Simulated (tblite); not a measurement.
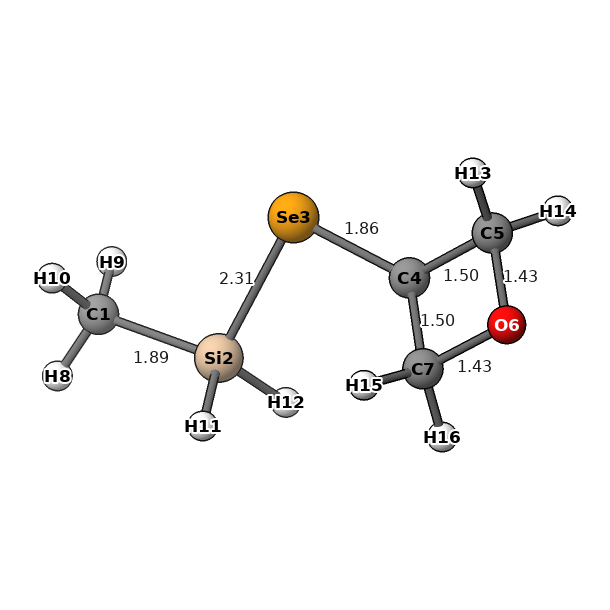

Bond lengths are marked in Å; every bond is drawn as one stick. The species is neutral and a spin doublet. The computed structure is the end point of a GFN2-xTB optimisation. A GFN2-xTB frequency run at this geometry shows a minimum.

> Which of the marked bonds are single, double, triple or aromatic?

C1–Si2 single; Si2–Se3 single; Se3–C4 single; C4–C5 single; C4–C7 single; C5–O6 single; O6–C7 single. This is one Lewis structure.

> Give the structure as SMILES.

C[SiH2][Se][C]1COC1

Run time: the GFN2-xTB harmonic vibrations run behind this (16 atoms in its input) took 0.94 s of wall time on one thread of Arm Neoverse N1, with a peak memory of 0.18 GiB. The host was shared with other jobs.
